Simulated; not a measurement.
## BSi2H6OF: phonon calculation

System: BSi2H6OF, SMILES OB(F)[SiH2][SiH3].
Method: RHF/def2-SVP.

It belongs to a series of runs on one base structure; here: vibrations at the highest image of the band. Figures and captions count atoms from 1; the log counts them from 0 in places.

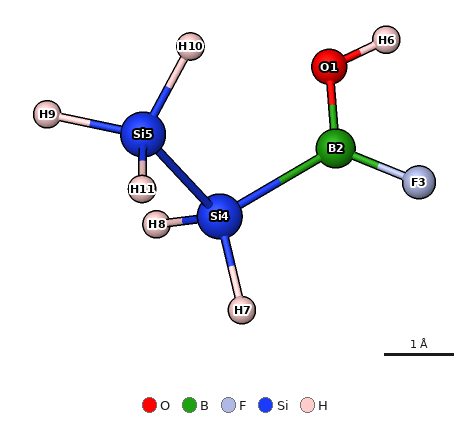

Figure 1. The input geometry (ball-and-stick view, seen at a tilt; atoms are numbered from 1 in the order of the input). Bond lengths as drawn: B–F 1.33 Å, B–O 1.34 Å, B–Si 2.05 Å, H–O 0.95 Å, H–Si 1.48 to 1.49 Å and Si–Si 2.39 Å.

**Input**
```yaml
crystal:
  periodic: [false, false, false]
  atoms:
    - { symbol: O, position_ang: [-2.04912, 1.144706, -0.409697] }
    - { symbol: B, position_ang: [-1.026626, 0.717809, -1.161274] }
    - { symbol: F, position_ang: [-0.766415, 1.372541, -2.288943] }
    - { symbol: Si, position_ang: [0.107171, -0.875346, -0.547634] }
    - { symbol: Si, position_ang: [1.312626, -0.339032, 1.4394] }
    - { symbol: H, position_ang: [-2.510446, 1.894975, -0.760656] }
    - { symbol: H, position_ang: [1.062265, -1.288117, -1.607355] }
    - { symbol: H, position_ang: [-0.789389, -2.024561, -0.255431] }
    - { symbol: H, position_ang: [0.996718, -1.308982, 2.51609] }
    - { symbol: H, position_ang: [0.954669, 1.021953, 1.912495] }
    - { symbol: H, position_ang: [2.773947, -0.372844, 1.183504] }
basis:
  gaussian: { orbitals: def2-SVP }
hamiltonian:
  xc: hf
phonons: {}
```

Run as:
```bash
dft run input.yaml --threads 2 --pin off --max-ram 3072MiB --backend cpu --events-out ev --progress --plain --runs-dir out
```

**What the program printed**
```
Engine: dft, aarch64-unknown-linux-gnu
Functional definition: HF
  exchange = exact_x
  correlation = 0
1124 factors; integrals over basis functions are off by at most 2.8e-4 eV
mean field evaluation 1: about -21224.4633 eV, gradient 3.7e1 eV
mean field evaluation 2: about -21224.5529 eV, gradient 3.7e1 eV
mean field evaluation 4: about -21227.7738 eV, gradient 3.2e0 eV
mean field evaluation 8: about -21227.8310 eV, gradient 2.3e-1 eV
mean field -21227.83123935 eV, -780.1084093053 hartree, gradient 4.7e-5 eV, S^2 0.000000; 0 other end points of the search recorded, 0 dependent functions left out
the calculation of the forces begins
reference -21227.83123935 eV, -780.1084093053 hartree; 28, 28 occupied and 80, 80 virtual orbitals, 1124 factors
these checks for a lower state are left out or cut short: stability, starts, cluster_reference, orbital_swaps, neighbouring_geometries, increment
1124 factors; integrals over basis functions are off by at most 2.8e-4 eV
mean field evaluation 16: about -21227.8311 eV, gradient 7.8e-4 eV
mean field -21227.83111592 eV, -780.1084047693 hartree, gradient 3.1e-6 eV, S^2 0.000000; 0 other end points of the search recorded, 0 dependent functions left out
[... from here on the field's lines of each further geometry are left out, up to the last ...]
the calculation of the forces begins
reference -21227.83123019 eV, -780.1084089685 hartree; 28, 28 occupied and 80, 80 virtual orbitals, 1124 factors
these checks for a lower state are left out or cut short: stability, starts, cluster_reference, orbital_swaps, neighbouring_geometries, increment
1124 factors; integrals over basis functions are off by at most 2.8e-4 eV
mean field -21227.83123201 eV, -780.1084090354 hartree, gradient 3.1e-6 eV, S^2 0.000000; 0 other end points of the search recorded, 0 dependent functions left out
the calculation of the forces begins
reference -21227.83123201 eV, -780.1084090354 hartree; 28, 28 occupied and 80, 80 virtual orbitals, 1124 factors
WARN: phonons: modes at or below zero, which the zero-point energy, F, S and C_V leave out: 1, the lowest at -98.40 cm⁻¹. A minimum has none, and a first-order saddle one
Total energy: -21227.83123935 eV, -780.1084093053 hartree
Atom 0 at    -2.049120     1.144706    -0.409697 Å, force     0.005481    -0.002834    -0.007853 eV/Å
Atom 1 at    -1.026626     0.717809    -1.161274 Å, force    -0.002244     0.004098    -0.002853 eV/Å
Atom 2 at    -0.766415     1.372541    -2.288943 Å, force    -0.000416    -0.001250     0.009674 eV/Å
Atom 3 at     0.107171    -0.875346    -0.547634 Å, force    -0.004691    -0.000568     0.003659 eV/Å
Atom 4 at     1.312626    -0.339032     1.439400 Å, force     0.004030    -0.002112    -0.003191 eV/Å
Atom 5 at    -2.510446     1.894975    -0.760656 Å, force    -0.002605     0.001020    -0.001195 eV/Å
Atom 6 at     1.062265    -1.288117    -1.607355 Å, force     0.000357    -0.001012    -0.000845 eV/Å
Atom 7 at    -0.789389    -2.024561    -0.255431 Å, force     0.000958     0.002062     0.001294 eV/Å
Atom 8 at     0.996718    -1.308982     2.516090 Å, force     0.000666    -0.001106     0.000690 eV/Å
Atom 9 at     0.954669     1.021953     1.912495 Å, force    -0.001657     0.000657     0.000988 eV/Å
Atom 10 at     2.773947    -0.372844     1.183504 Å, force     0.000122     0.001045    -0.000369 eV/Å
Dipole moment:    -0.216962     0.201364    -0.028299 e Å
Vibrations: -98.40 11.79 94.30 212.56 362.50 415.25 443.39 477.14 582.92 602.16 626.77 682.46 750.00 815.66 977.27 1010.15 1023.45 1026.11 1063.46 1337.23 1470.00 2303.00 2310.67 2314.84 2321.62 2329.40 4145.47 cm⁻¹, zero-point energy 1.841759 eV
```

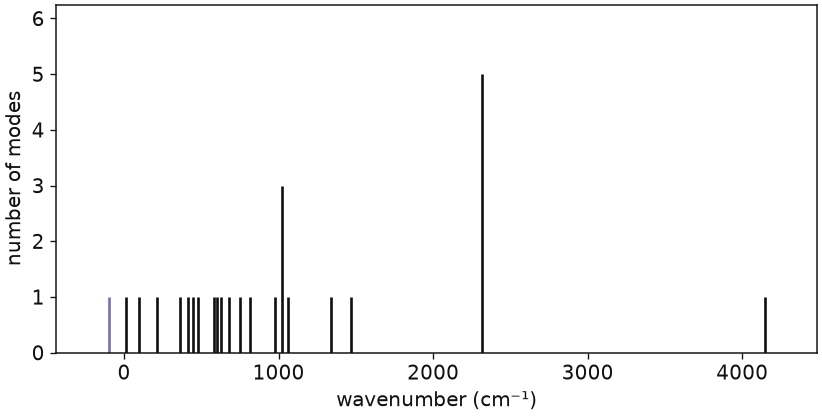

Figure 2. Harmonic vibrational wavenumbers from the force constants; neighbouring modes closer than 19 cm⁻¹ are counted in one stick, and imaginary ones are drawn at negative wavenumbers. 27 modes from 98i to 4145 cm⁻¹, 1 imaginary beyond 8i (98i cm⁻¹): not a clean minimum; so soft a mode can be a shallow saddle, an incomplete relaxation or noise of the force constants.

**Summary**

- outcome: converged
- total energy: −21227.8312 eV
- mean-field energy: −21227.8312 eV
- largest force (length of the vector): 0.010 eV/Å
- hardware: 2 threads of Arm Neoverse V2, 24 GiB of memory available, shared host
- wall time: 58 s (CPU time 1.9 min)
- peak memory: 0.21 GiB
